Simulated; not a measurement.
# Mn3Ag: what the fields show

```cif
data_structure
_symmetry_space_group_name_H-M 'P 1'
_symmetry_Int_Tables_number 1
_cell_length_a 6.2284
_cell_length_b 6.2284
_cell_length_c 6.2284
_cell_angle_alpha 90.000
_cell_angle_beta 90.000
_cell_angle_gamma 90.000
_cell_volume 241.62
loop_
_atom_site_label
_atom_site_type_symbol
_atom_site_fract_x
_atom_site_fract_y
_atom_site_fract_z
_atom_site_occupancy
Mn1 Mn 0.25000 0.25000 0.25000 1
Mn2 Mn 0.75000 0.75000 0.25000 1
Mn3 Mn 0.75000 0.25000 0.75000 1
Mn4 Mn 0.25000 0.75000 0.75000 1
Mn5 Mn 0.75000 0.25000 0.25000 1
Mn6 Mn 0.25000 0.75000 0.25000 1
Mn7 Mn 0.25000 0.25000 0.75000 1
Mn8 Mn 0.75000 0.75000 0.75000 1
Mn9 Mn 0.50000 0.00000 0.00000 1
Mn10 Mn 0.00000 0.50000 0.00000 1
Mn11 Mn 0.00000 0.00000 0.50000 1
Mn12 Mn 0.50000 0.50000 0.50000 1
Ag1 Ag 0.00000 0.00000 0.00000 1
Ag2 Ag 0.50000 0.50000 0.00000 1
Ag3 Ag 0.50000 0.00000 0.50000 1
Ag4 Ag 0.00000 0.50000 0.50000 1
```

Space group Fm-3m; started from the BiF3 (D0_3) prototype, which need not be the ambient phase; computed pressure about 3 GPa in this cell; spin-polarised.

These are results of DFT PBE, scalar-relativistic, plane waves, PAW, not measurements.

Core electrons are frozen (PAW), and the valence fields are smoothed inside the atomic spheres.

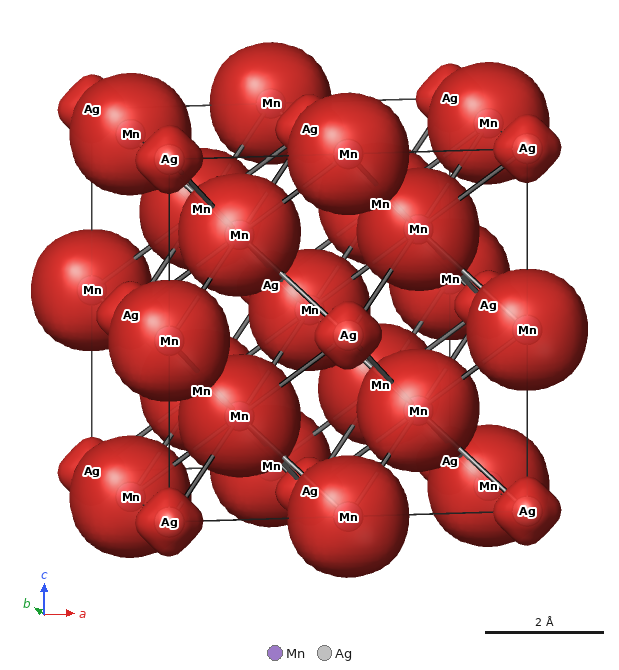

Figure 1. Isosurface of the magnetisation density (up minus down) at +0.1 e/Å³ (red), seen slightly off an axis. Sticks mark near contacts.

### Describe the spin distribution.

The spin density sits on Mn: +3.5 μB (×12) in one cell of 16 atoms, with smaller moments on Ag (up to +0.12 μB): parallel moments (a ferromagnetic arrangement) in this solution. The cell of the calculation (4 atoms) carries 11.0 μB of net spin moment.

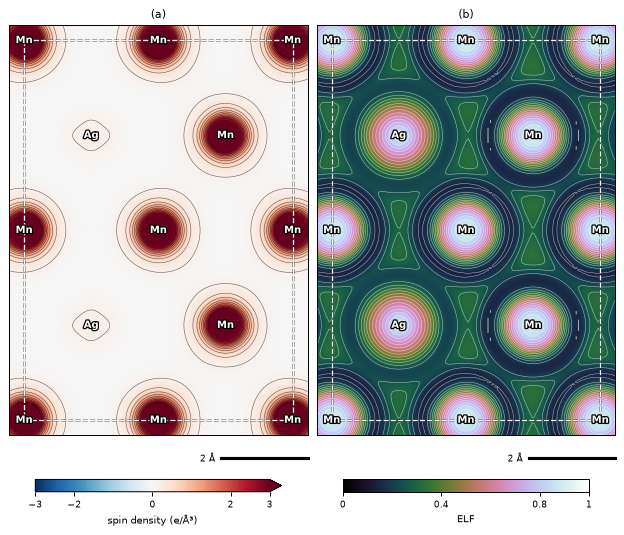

Figure 2. (a) spin density; (b) electron localisation function on the (110) plane of the conventional cell.

### What do the fields say about this system?

- Atoms in the plane: Mn and Ag.
- Mn–Mn (2.70 Å): the ELF is about 0.25 at the midpoint: no shared electron pair shows on this line.
- Mn–Ag (2.70 Å): the ELF is about 0.25 at the midpoint: no shared electron pair shows on this line.
- The features right at Mn and Ag lie inside the PAW spheres, where the map follows smoothed inner orbitals and isn't to be read closely.

### Does the calculation give a band gap?

It is gapless in this calculation (a metal or semimetal).

The PBE single point behind this (4 atoms in its input) took 28 s of wall time on one thread of Arm Neoverse V2, with a peak memory of 0.51 GiB. Launch command: `dft run input.yaml --threads 1 --pin off --max-ram 2560MiB --backend cpu --events-out ev --progress --plain --runs-dir out`. The host was shared, so the time is rough. The program was a development build.
